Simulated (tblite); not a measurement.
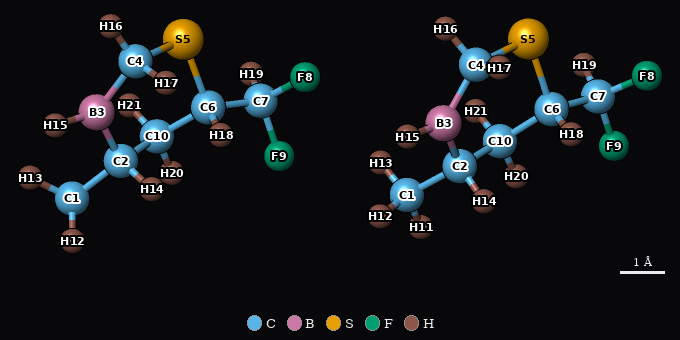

Two geometries of C$_{6}$H$_{11}$BF$_{2}$S, drawn at one scale. One is the start of a relaxation, the other its converged end. Style: ball-and-stick. Shown from a free direction.

Theory: tblite 0.8.0, GFN2-xTB geometry optimisation, gas phase. 

**Which of the two is the end point?**

The right one is the relaxed one. Over 88 geometry steps the energy falls by 94.8 kJ/mol. The largest move after the best rigid fit is that of H13, 1.00 Å. By element the largest moves are H 1.00 Å, B 0.42 Å, F 0.42 Å, C 0.18 Å, S 0.16 Å. Some distances before and after: C4–H17 1.139 → 1.095 Å, C7–F8 1.392 → 1.352 Å, B3–H15 1.209 → 1.171 Å, C1–C2 1.499 → 1.535 Å. Bond angles that change, for instance: B3–C4–S5 104.9° → 118.3°, S5–C4–H16 114.2° → 104.4°, H16–C4–H17 113.0° → 105.7°. Groups turn about C1–C2 by about 50°, C2–B3 by about 20°, C4–S5 by about 20°.

Run time: the GFN2-xTB geometry optimisation behind this (21 atoms in its input) took 0.76 s on one thread of Arm Neoverse V1, with a peak memory of 0.18 GiB. The host was shared with other jobs, which can slow a run.
